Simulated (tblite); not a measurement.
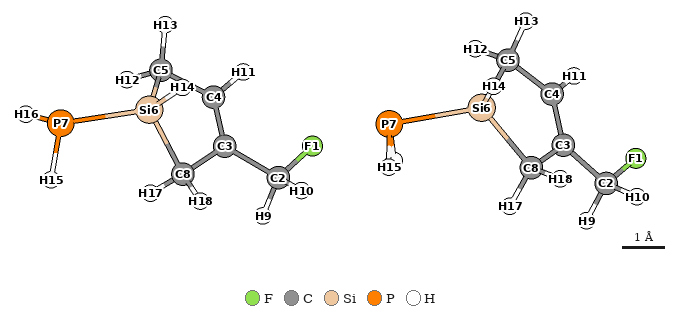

Two geometries of C5H10FPSi, drawn at one scale. One is the start of a relaxation, the other its converged end. A ball-and-stick model, seen from a free direction.

Method: tblite 0.8.0, GFN2-xTB geometry optimisation, gas phase. 

Question: Which of the two is the end point?

Answer: The right one is the relaxed one. H16 moves most after the best rigid fit: 1.39 Å. Largest moves by element: H 1.39 Å, P 0.66 Å, F 0.65 Å, C 0.41 Å, Si 0.19 Å. Some distances before and after: P7–H15 1.464 → 1.383 Å, P7–H16 1.448 → 1.385 Å, C3–C4 1.265 → 1.324 Å, Si6–P7 2.190 → 2.248 Å. Among the angles between lasting bonds that change: H15–P7–H16 109.1° → 92.4°, Si6–P7–H15 111.3° → 94.8°, H17–C8–H18 115.7° → 106.4°. Groups turn about Si6–C8 by about 35°, C5–Si6 by about 30°, C3–C8 by about 30°. Over 91 geometry steps the energy falls by 118.3 kJ/mol.

Cost: the GFN2-xTB geometry optimisation behind this (18 atoms in its input) took 0.83 s of wall time on one thread of Arm Neoverse V1, with a peak memory of 0.18 GiB. The host was shared, so the time is rough.
